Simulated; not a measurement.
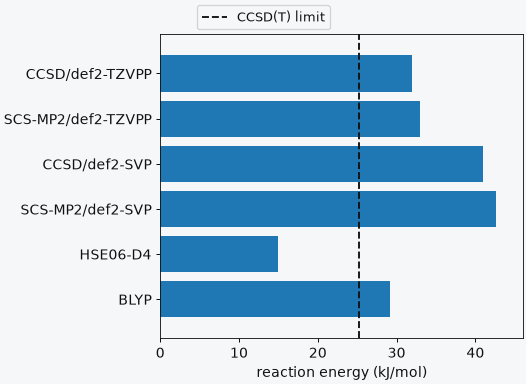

Electronic reaction energy of CH₅AlBN ([NH2][Al]1[BH][CH2]1) + PH₃ (P) → CH₅AlBP ([PH2][Al]1[BH][CH2]1) + NH₃ (N) (SMILES in brackets) at several levels (functionals in def2-TZVPP unless a basis is named), isolated molecules at PBE0-D4 triple-zeta geometries, minima by their frequencies, no zero-point or thermal terms. The line is frozen-core CCSD(T) at the basis limit (MP2 extrapolated from triple and quadruple zeta, plus CCSD(T) less MP2 in a smaller set). No dispersion term is added to BLYP. The distance of CCSD/def2-TZVPP, SCS-MP2/def2-TZVPP, CCSD/def2-SVP and SCS-MP2/def2-SVP to the limit includes basis error.

What range do the values span, the line included?

From 15.0 kJ/mol (HSE06-D4) to 42.7 kJ/mol (SCS-MP2/def2-SVP).

Give the values.

```
             level  kJ/mol  less CCSD(T) limit
   CCSD/def2-TZVPP    31.9                 6.8
SCS-MP2/def2-TZVPP    33.0                 7.8
     CCSD/def2-SVP    41.0                15.8
  SCS-MP2/def2-SVP    42.7                17.5
          HSE06-D4    15.0               −10.2
              BLYP    29.1                 3.9
     CCSD(T) limit    25.2                 0.0
```
